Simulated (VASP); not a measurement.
**Geometry relaxation of W4C3 (part 1 of 3)**

The run: geometry relaxation of W4C3 (slab, 7 atoms in the cell). Method and program: Kohn-Sham DFT of a periodic cell, r2SCAN with rVV10, VASP PAW PBE potentials, recommended (VASP 6.6.1).

The run did not end well. It belongs to a series of runs on one base structure; here: ladder = r2scan-rvv10.

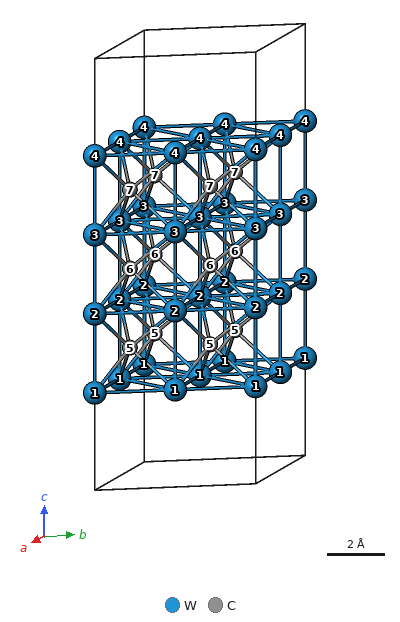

*The structure as given in the input (ball-and-stick view of the 2 × 2 repeat of the cell, with the vacuum cut short, seen slightly off an axis; atoms are numbered from 1 in the order of the input).*

Near neighbours in the crystal (not all of them lie inside the picture): W has 3 C at 2.20 Å and 7 W at 2.84 to 2.91 Å; W has 6 C at 2.20 Å and 8 W at 2.84 to 2.91 Å; C has 6 W at 2.20 Å.

### What the run reported

```csv
quantity,value
outcome,stopped at the time limit
hardware,"2 threads of Intel Xeon (Sapphire Rapids), 256 GiB of memory available, shared host"
wall time,2.9 h
```

### What went wrong

The run was cut off by its time limit, so the output is incomplete.

### INCAR
```
PREC = Accurate
ENCUT = 520
EDIFF = 1E-6
ISMEAR = 1
SIGMA = 0.1
LREAL = F
LASPH = T
NELM = 120
ALGO = Normal
ISIF = 2
LWAVE = F
LCHARG = F
LDIPOL = T
IDIPOL = 3
DIPOL = 0.5 0.5 0.500
METAGGA = R2SCAN
LMIXTAU = T
LUSE_VDW = T
IVDW_NL = 2
BPARAM = 11.95
CPARAM = 0.0093
IBRION = 2
NSW = 90
EDIFFG = -0.02
KPAR = 2
```

### KPOINTS
```
Automatic mesh
0
Gamma
  15 15 1
```

### POSCAR
```
W4C3
1.0
    1.4555329600      2.5210570600      0.0000000000
   -2.9110659100      0.0000000000      0.0000000000
    0.0000000000      0.0000000000     30.5068606300
W C
4 3
Selective dynamics
Direct
    0.0000000000      0.0000000000      0.3603200000  F F F
    0.0000000000      0.0000000000      0.4534400000  T T T
    0.0000000000      0.0000000000      0.5465600000  T T T
    0.0000000000      0.0000000000      0.6396800000  T T T
    0.6666670000      0.3333330000      0.4068800000  T T T
    0.6666670000      0.3333330000      0.5000000000  T T T
    0.6666670000      0.3333330000      0.5931200000  T T T
```

Command:
```bash
cat potpaw_PBE.64/W_sv/POTCAR potpaw_PBE.64/C/POTCAR > POTCAR
mpirun -np 2 vasp_std > vasp.out
```

### OSZICAR
```
N       E                     dE             d eps       ncg     rms          rms(c)
DAV:   1     0.643118336079E+03    0.64312E+03   -0.41968E+04  2608   0.163E+03
DAV:   2    -0.213957327908E+03   -0.85708E+03   -0.84515E+03  2544   0.494E+02
DAV:   3    -0.256496252103E+03   -0.42539E+02   -0.41921E+02  2664   0.110E+02
DAV:   4    -0.258246562645E+03   -0.17503E+01   -0.17238E+01  2744   0.212E+01
DAV:   5    -0.258309086245E+03   -0.62524E-01   -0.62473E-01  2736   0.392E+00    0.582E+01
DAV:   6    -0.244493975181E+03    0.13815E+02   -0.59039E+01  2872   0.404E+01    0.182E+01
DAV:   7    -0.241771543260E+03    0.27224E+01   -0.16037E+01  2880   0.240E+01    0.697E+00
DAV:   8    -0.241866229089E+03   -0.94686E-01   -0.20183E+01  2936   0.190E+01    0.409E+00
DAV:   9    -0.240601177754E+03    0.12651E+01   -0.35478E+00  2936   0.842E+00    0.160E+00
DAV:  10    -0.239803349960E+03    0.79783E+00   -0.25247E-01  2696   0.340E+00    0.120E+00
DAV:  11    -0.239523261432E+03    0.28009E+00   -0.69075E-01  3072   0.605E+00    0.124E+00
DAV:  12    -0.239303455909E+03    0.21981E+00   -0.10201E+00  3296   0.462E+00    0.718E-01
DAV:  13    -0.236488331634E+03    0.28151E+01   -0.14668E-01  2552   0.350E+00    0.483E-01
DAV:  14    -0.235825508946E+03    0.66282E+00   -0.22254E-02  2816   0.114E+00    0.228E-01
DAV:  15    -0.235127927632E+03    0.69758E+00   -0.11975E-02  2648   0.794E-01    0.155E-01
DAV:  16    -0.234300626904E+03    0.82730E+00   -0.11127E-02  2336   0.913E-01    0.120E-01
DAV:  17    -0.233840332360E+03    0.46029E+00   -0.42402E-03  2368   0.578E-01    0.787E-02
DAV:  18    -0.233172628762E+03    0.66770E+00   -0.12551E-02  2312   0.970E-01    0.736E-02
DAV:  19    -0.232970878582E+03    0.20175E+00   -0.20194E-03  2512   0.389E-01    0.665E-02
DAV:  20    -0.231876159246E+03    0.10947E+01   -0.85236E-02  2256   0.236E+00    0.518E-02
DAV:  21    -0.231759874146E+03    0.11629E+00   -0.53401E-03  2904   0.564E-01    0.517E-02
DAV:  22    -0.231684166701E+03    0.75707E-01   -0.28450E-03  2312   0.430E-01    0.392E-02
DAV:  23    -0.231719012155E+03   -0.34845E-01   -0.87864E-02  2224   0.219E+00    0.116E-01
DAV:  24    -0.231730165439E+03   -0.11153E-01   -0.60007E-03  3064   0.502E-01    0.158E-01
DAV:  25    -0.231730644815E+03   -0.47938E-03   -0.12805E-04  2768   0.576E-02    0.162E-01
DAV:  26    -0.231728763811E+03    0.18810E-02   -0.24113E-05  2424   0.288E-02    0.169E-01
DAV:  27    -0.231739734187E+03   -0.10970E-01   -0.41277E-03  2576   0.381E-01    0.261E-01
DAV:  28    -0.231736907234E+03    0.28270E-02   -0.48091E-03  2616   0.378E-01    0.140E-01
DAV:  29    -0.231736955076E+03   -0.47843E-04   -0.27472E-02  2256   0.111E+00    0.170E-01
DAV:  30    -0.231722137232E+03    0.14818E-01   -0.69303E-03  2344   0.561E-01    0.253E-01
DAV:  31    -0.231705212469E+03    0.16925E-01   -0.27468E-03  2344   0.350E-01    0.293E-01
DAV:  32    -0.231704240576E+03    0.97189E-03   -0.12262E-04  2800   0.626E-02    0.276E-01
DAV:  33    -0.231715115972E+03   -0.10875E-01   -0.18655E-03  2368   0.260E-01    0.152E-01
DAV:  34    -0.231719379455E+03   -0.42635E-02   -0.97330E-04  2760   0.159E-01    0.103E-01
DAV:  35    -0.231720363775E+03   -0.98432E-03   -0.83100E-05  2752   0.527E-02    0.909E-02
DAV:  36    -0.231707485618E+03    0.12878E-01   -0.14197E-03  2288   0.247E-01    0.103E-01
DAV:  37    -0.231694608863E+03    0.12877E-01   -0.81425E-04  2264   0.202E-01    0.744E-02
DAV:  38    -0.231679970660E+03    0.14638E-01   -0.11230E-03  2312   0.226E-01    0.784E-02
DAV:  39    -0.231675629657E+03    0.43410E-02   -0.13391E-04  2584   0.753E-02    0.677E-02
DAV:  40    -0.231671425672E+03    0.42040E-02   -0.12153E-04  2304   0.716E-02    0.721E-02
DAV:  41    -0.231668022692E+03    0.34030E-02   -0.94339E-05  2312   0.650E-02    0.724E-02
DAV:  42    -0.231667932117E+03    0.90575E-04   -0.32267E-06  2104   0.944E-03    0.735E-02
DAV:  43    -0.231669078522E+03   -0.11464E-02   -0.99291E-06  2304   0.178E-02    0.792E-02
DAV:  44    -0.231665802076E+03    0.32764E-02   -0.68811E-05  2248   0.531E-02    0.756E-02
DAV:  45    -0.231653156405E+03    0.12646E-01   -0.96076E-04  2224   0.201E-01    0.902E-02
DAV:  46    -0.231653134317E+03    0.22088E-04   -0.37324E-05  2880   0.287E-02    0.102E-01
DAV:  47    -0.231653374076E+03   -0.23976E-03   -0.10370E-06  1640   0.617E-03    0.102E-01
DAV:  48    -0.231649850031E+03    0.35240E-02   -0.12605E-04  2192   0.699E-02    0.113E-01
DAV:  49    -0.231640420289E+03    0.94297E-02   -0.13162E-03  2232   0.220E-01    0.801E-02
DAV:  50    -0.231641863952E+03   -0.14437E-02   -0.90699E-05  2288   0.521E-02    0.709E-02
DAV:  51    -0.231645973388E+03   -0.41094E-02   -0.25158E-04  2192   0.922E-02    0.596E-02
DAV:  52    -0.231646473932E+03   -0.50054E-03   -0.11586E-04  2808   0.441E-02    0.464E-02
DAV:  53    -0.231642987682E+03    0.34862E-02   -0.14948E-04  2184   0.754E-02    0.437E-02
DAV:  54    -0.231642044769E+03    0.94291E-03   -0.17174E-05  2664   0.216E-02    0.440E-02
DAV:  55    -0.231642898071E+03   -0.85330E-03   -0.96442E-06  1968   0.196E-02    0.439E-02
DAV:  56    -0.231637766057E+03    0.51320E-02   -0.36699E-04  2176   0.120E-01    0.475E-02
DAV:  57    -0.231638073719E+03   -0.30766E-03   -0.13260E-05  2600   0.182E-02    0.501E-02
DAV:  58    -0.231635918341E+03    0.21554E-02   -0.60804E-05  2152   0.476E-02    0.478E-02
DAV:  59    -0.231634698929E+03    0.12194E-02   -0.46662E-05  2240   0.428E-02    0.451E-02
DAV:  60    -0.231634400850E+03    0.29808E-03   -0.49183E-06  1960   0.125E-02    0.458E-02
DAV:  61    -0.231642602609E+03   -0.82018E-02   -0.15621E-03  2176   0.224E-01    0.552E-02
DAV:  62    -0.231636458376E+03    0.61442E-02   -0.57252E-04  2176   0.148E-01    0.390E-02
DAV:  63    -0.231634373520E+03    0.20849E-02   -0.92218E-05  2240   0.581E-02    0.231E-02
DAV:  64    -0.231627795605E+03    0.65779E-02   -0.97346E-04  2176   0.174E-01    0.241E-02
DAV:  65    -0.231626630329E+03    0.11653E-02   -0.15798E-04  2376   0.668E-02    0.290E-02
DAV:  66    -0.231630311590E+03   -0.36813E-02   -0.93668E-04  2176   0.170E-01    0.235E-02
DAV:  67    -0.231627556598E+03    0.27550E-02   -0.22224E-04  2152   0.827E-02    0.267E-02
DAV:  68    -0.231627677381E+03   -0.12078E-03   -0.26965E-06  1824   0.690E-03    0.281E-02
DAV:  69    -0.231627338097E+03    0.33928E-03   -0.86371E-06  1760   0.162E-02    0.287E-02
DAV:  70    -0.231625372677E+03    0.19654E-02   -0.19665E-04  2160   0.798E-02    0.309E-02
DAV:  71    -0.231623815672E+03    0.15570E-02   -0.20837E-04  2144   0.795E-02    0.310E-02
DAV:  72    -0.231621923965E+03    0.18917E-02   -0.23287E-03  2280   0.132E-01    0.291E-02
DAV:  73    -0.231621578712E+03    0.34525E-03   -0.16319E-03  2224   0.128E-01    0.243E-02
DAV:  74    -0.231621050567E+03    0.52814E-03   -0.11221E-04  1864   0.542E-02    0.233E-02
DAV:  75    -0.231621040782E+03    0.97855E-05   -0.40584E-05  1768   0.356E-02    0.216E-02
DAV:  76    -0.231621707394E+03   -0.66661E-03   -0.83686E-05  1744   0.523E-02    0.120E-02
DAV:  77    -0.231621810756E+03   -0.10336E-03   -0.14043E-05  1896   0.214E-02    0.990E-03
DAV:  78    -0.231622896056E+03   -0.10853E-02   -0.23868E-04  2128   0.824E-02    0.833E-03
DAV:  79    -0.231625242384E+03   -0.23463E-02   -0.45400E-04  2160   0.115E-01    0.640E-03
DAV:  80    -0.231624851474E+03    0.39091E-03   -0.12349E-05  1760   0.157E-02    0.612E-03
DAV:  81    -0.231626435228E+03   -0.15838E-02   -0.13533E-04  2128   0.640E-02    0.561E-03
DAV:  82    -0.231626906404E+03   -0.47118E-03   -0.10613E-05  2000   0.172E-02    0.571E-03
DAV:  83    -0.231627000418E+03   -0.94014E-04   -0.67416E-07  1632   0.517E-03    0.573E-03
DAV:  84    -0.231627058783E+03   -0.58365E-04   -0.12619E-06  1408   0.705E-03    0.579E-03
DAV:  85    -0.231628015382E+03   -0.95660E-03   -0.36020E-05  2128   0.357E-02    0.555E-03
DAV:  86    -0.231628824785E+03   -0.80940E-03   -0.22336E-05  2080   0.270E-02    0.455E-03
DAV:  87    -0.231628743896E+03    0.80890E-04   -0.58506E-07  1568   0.447E-03    0.471E-03
DAV:  88    -0.231628924203E+03   -0.18031E-03   -0.14715E-06  1416   0.742E-03    0.481E-03
DAV:  89    -0.231628816063E+03    0.10814E-03   -0.45425E-07  1352   0.361E-03    0.465E-03
DAV:  90    -0.231629396416E+03   -0.58035E-03   -0.90575E-06  1744   0.176E-02    0.484E-03
DAV:  91    -0.231629341450E+03    0.54967E-04   -0.38070E-07  1600   0.450E-03    0.488E-03
DAV:  92    -0.231627832834E+03    0.15086E-02   -0.60361E-05  2128   0.448E-02    0.464E-03
DAV:  93    -0.231624623987E+03    0.32088E-02   -0.41507E-04  2160   0.114E-01    0.431E-03
DAV:  94    -0.231623861008E+03    0.76298E-03   -0.70317E-05  2328   0.452E-02    0.419E-03
DAV:  95    -0.231622894256E+03    0.96675E-03   -0.81301E-05  2112   0.493E-02    0.392E-03
DAV:  96    -0.231623925231E+03   -0.10310E-02   -0.75283E-05  2104   0.477E-02    0.354E-03
DAV:  97    -0.231622972383E+03    0.95285E-03   -0.95978E-05  2104   0.544E-02    0.333E-03
DAV:  98    -0.231622941785E+03    0.30598E-04   -0.19964E-06  1656   0.620E-03    0.336E-03
DAV:  99    -0.231621620522E+03    0.13213E-02   -0.50722E-04  2128   0.121E-01    0.302E-03
DAV: 100    -0.231621499601E+03    0.12092E-03   -0.26011E-05  1992   0.236E-02    0.331E-03
DAV: 101    -0.231621508836E+03   -0.92349E-05   -0.91664E-07  1528   0.562E-03    0.335E-03
DAV: 102    -0.231621619488E+03   -0.11065E-03   -0.18639E-06  1464   0.743E-03    0.327E-03
DAV: 103    -0.231621570446E+03    0.49042E-04   -0.64424E-07  1344   0.440E-03    0.321E-03
DAV: 104    -0.231621630948E+03   -0.60502E-04   -0.29735E-07  1344   0.312E-03    0.313E-03
DAV: 105    -0.231621627163E+03    0.37848E-05   -0.20928E-08  1120   0.951E-04    0.313E-03
DAV: 106    -0.231621562477E+03    0.64686E-04   -0.46540E-06  1672   0.124E-02    0.317E-03
DAV: 107    -0.231621578205E+03   -0.15728E-04   -0.83711E-06  1712   0.161E-02    0.296E-03
DAV: 108    -0.231621584285E+03   -0.60796E-05   -0.12470E-04  1800   0.605E-02    0.299E-03
DAV: 109    -0.231621585053E+03   -0.76810E-06   -0.41932E-06  1824   0.938E-03
   1 F= -.23162159E+03 E0= -.23162211E+03  d E =-.231622E+03
       N       E                     dE             d eps       ncg     rms          rms(c)
DAV:   1    -0.231417443221E+03    0.20414E+00   -0.18142E+01  2216   0.462E+01    0.265E+00
DAV:   2    -0.231650663294E+03   -0.23322E+00   -0.23788E+00  2160   0.921E+00    0.138E+00
DAV:   3    -0.231672364031E+03   -0.21701E-01   -0.20209E-01  2816   0.309E+00    0.581E-01
DAV:   4    -0.231781864898E+03   -0.10950E+00   -0.74759E-01  3080   0.586E+00    0.100E+00
DAV:   5    -0.231682898720E+03    0.98966E-01   -0.76145E-01  3216   0.429E+00    0.161E-01
DAV:   6    -0.231668844722E+03    0.14054E-01   -0.19155E-02  2632   0.824E-01    0.969E-02
DAV:   7    -0.231666320663E+03    0.25241E-02   -0.27426E-03  2816   0.333E-01    0.507E-02
DAV:   8    -0.231665821803E+03    0.49886E-03   -0.42068E-04  2600   0.125E-01    0.332E-02
DAV:   9    -0.231664646218E+03    0.11756E-02   -0.55958E-04  2328   0.135E-01    0.142E-02
DAV:  10    -0.231664854018E+03   -0.20780E-03   -0.17910E-04  2304   0.820E-02    0.108E-02
DAV:  11    -0.231664447403E+03    0.40662E-03   -0.11327E-04  2280   0.613E-02    0.383E-03
DAV:  12    -0.231664483946E+03   -0.36544E-04   -0.13332E-05  2152   0.212E-02    0.253E-03
DAV:  13    -0.231664295242E+03    0.18870E-03   -0.20469E-05  1888   0.275E-02    0.218E-03
DAV:  14    -0.231664220622E+03    0.74620E-04   -0.11416E-05  1888   0.196E-02    0.152E-03
DAV:  15    -0.231664086029E+03    0.13459E-03   -0.34616E-05  1872   0.328E-02    0.164E-03
DAV:  16    -0.231664018794E+03    0.67235E-04   -0.48216E-05  1880   0.382E-02    0.128E-03
DAV:  17    -0.231663940753E+03    0.78041E-04   -0.42939E-04  2144   0.104E-01    0.120E-03
DAV:  18    -0.231663936748E+03    0.40054E-05   -0.66717E-06  1944   0.765E-03    0.142E-03
DAV:  19    -0.231664130075E+03   -0.19333E-03   -0.45316E-04  2128   0.107E-01    0.212E-03
DAV:  20    -0.231664057074E+03    0.73001E-04   -0.19688E-05  1960   0.213E-02    0.265E-03
DAV:  21    -0.231663942914E+03    0.11416E-03   -0.11014E-05  1840   0.186E-02    0.199E-03
DAV:  22    -0.231663944290E+03   -0.13764E-05   -0.13512E-07  1624   0.183E-03    0.198E-03
DAV:  23    -0.231663952283E+03   -0.79929E-05   -0.54421E-08  1416   0.137E-03    0.200E-03
DAV:  24    -0.231664050151E+03   -0.97868E-04   -0.27384E-06  1720   0.954E-03    0.191E-03
DAV:  25    -0.231663872710E+03    0.17744E-03   -0.10330E-04  1840   0.572E-02    0.353E-03
DAV:  26    -0.231664001639E+03   -0.12893E-03   -0.26186E-04  2056   0.812E-02    0.506E-03
DAV:  27    -0.231664118531E+03   -0.11689E-03   -0.25272E-05  1832   0.268E-02    0.490E-03
DAV:  28    -0.231663958732E+03    0.15980E-03   -0.24519E-05  1832   0.289E-02    0.503E-03
DAV:  29    -0.231663951972E+03    0.67599E-05   -0.12822E-06  1672   0.672E-03    0.510E-03
DAV:  30    -0.231663947614E+03    0.43576E-05   -0.18809E-06  1616   0.849E-03    0.539E-03
DAV:  31    -0.231663949917E+03   -0.23032E-05   -0.99615E-07  1472   0.565E-03    0.525E-03
DAV:  32    -0.231664013808E+03   -0.63891E-04   -0.23990E-05  1832   0.283E-02    0.728E-03
DAV:  33    -0.231664001085E+03    0.12722E-04   -0.92133E-06  1760   0.157E-02    0.896E-03
DAV:  34    -0.231664068004E+03   -0.66918E-04   -0.23538E-05  1832   0.270E-02    0.103E-02
DAV:  35    -0.231664049437E+03    0.18566E-04   -0.15851E-05  1776   0.203E-02    0.126E-02
DAV:  36    -0.231664161787E+03   -0.11235E-03   -0.31111E-05  1832   0.273E-02    0.152E-02
DAV:  37    -0.231664119849E+03    0.41938E-04   -0.55831E-06  1632   0.129E-02    0.155E-02
DAV:  38    -0.231663988545E+03    0.13130E-03   -0.28467E-05  1784   0.268E-02    0.134E-02
DAV:  39    -0.231664006213E+03   -0.17667E-04   -0.77922E-07  1512   0.526E-03    0.138E-02
DAV:  40    -0.231664008838E+03   -0.26256E-05   -0.25864E-07  1464   0.279E-03    0.139E-02
DAV:  41    -0.231664101192E+03   -0.92354E-04   -0.20450E-05  1768   0.250E-02    0.139E-02
DAV:  42    -0.231664088512E+03    0.12680E-04   -0.66470E-06  1680   0.143E-02    0.136E-02
DAV:  43    -0.231664087697E+03    0.81478E-06   -0.10842E-05  1712   0.194E-02    0.147E-02
DAV:  44    -0.231664073694E+03    0.14003E-04   -0.18298E-06  1512   0.711E-03    0.136E-02
DAV:  45    -0.231664080103E+03   -0.64096E-05   -0.99633E-06  1696   0.160E-02    0.111E-02
DAV:  46    -0.231664225430E+03   -0.14533E-03   -0.57648E-05  1776   0.391E-02    0.853E-03
DAV:  47    -0.231664268658E+03   -0.43229E-04   -0.37565E-05  1792   0.317E-02    0.649E-03
DAV:  48    -0.231664287089E+03   -0.18431E-04   -0.49516E-06  1720   0.123E-02    0.546E-03
DAV:  49    -0.231664253171E+03    0.33918E-04   -0.12254E-05  1696   0.210E-02    0.435E-03
DAV:  50    -0.231664347928E+03   -0.94757E-04   -0.93702E-05  1728   0.471E-02    0.175E-03
DAV:  51    -0.231664351192E+03   -0.32641E-05   -0.26266E-06  1672   0.912E-03    0.127E-03
DAV:  52    -0.231664358506E+03   -0.73132E-05   -0.17010E-06  1480   0.728E-03    0.109E-03
DAV:  53    -0.231664391573E+03   -0.33067E-04   -0.16029E-05  1664   0.211E-02    0.744E-04
DAV:  54    -0.231664399277E+03   -0.77041E-05   -0.25836E-06  1552   0.806E-03    0.444E-04
DAV:  55    -0.231664397201E+03    0.20761E-05   -0.95015E-07  1424   0.583E-03    0.274E-04
DAV:  56    -0.231664402012E+03   -0.48113E-05   -0.35650E-07  1400   0.329E-03    0.311E-04
DAV:  57    -0.231664409977E+03   -0.79651E-05   -0.30507E-06  1608   0.912E-03    0.238E-04
DAV:  58    -0.231664409677E+03    0.30010E-06   -0.14236E-07  1424   0.234E-03
   2 F= -.23166441E+03 E0= -.23166491E+03  d E =-.428246E-01
       N       E                     dE             d eps       ncg     rms          rms(c)
DAV:   1    -0.231653105237E+03    0.11305E-01   -0.13077E+00  2216   0.114E+01    0.732E-01
DAV:   2    -0.231675497292E+03   -0.22392E-01   -0.17361E-01  2216   0.248E+00    0.362E-01
DAV:   3    -0.231680551211E+03   -0.50539E-02   -0.84515E-02  3072   0.218E+00    0.290E-01
DAV:   4    -0.231673877691E+03    0.66735E-02   -0.12535E-01  3128   0.215E+00    0.160E-01
DAV:   5    -0.231670538014E+03    0.33397E-02   -0.82277E-03  2712   0.723E-01    0.741E-02
DAV:   6    -0.231671148078E+03   -0.61006E-03   -0.14288E-03  2752   0.257E-01    0.307E-02
DAV:   7    -0.231671361632E+03   -0.21355E-03   -0.32874E-04  2816   0.111E-01    0.128E-02
DAV:   8    -0.231671385469E+03   -0.23838E-04   -0.83758E-05  2624   0.589E-02    0.122E-02
DAV:   9    -0.231671417808E+03   -0.32339E-04   -0.36859E-05  2336   0.358E-02    0.657E-03
DAV:  10    -0.231671470909E+03   -0.53101E-04   -0.18787E-05  2304   0.238E-02    0.376E-03
DAV:  11    -0.231671478886E+03   -0.79772E-05   -0.39837E-06  1752   0.122E-02    0.190E-03
DAV:  12    -0.231671501612E+03   -0.22726E-04   -0.22114E-06  1672   0.767E-03    0.934E-04
```
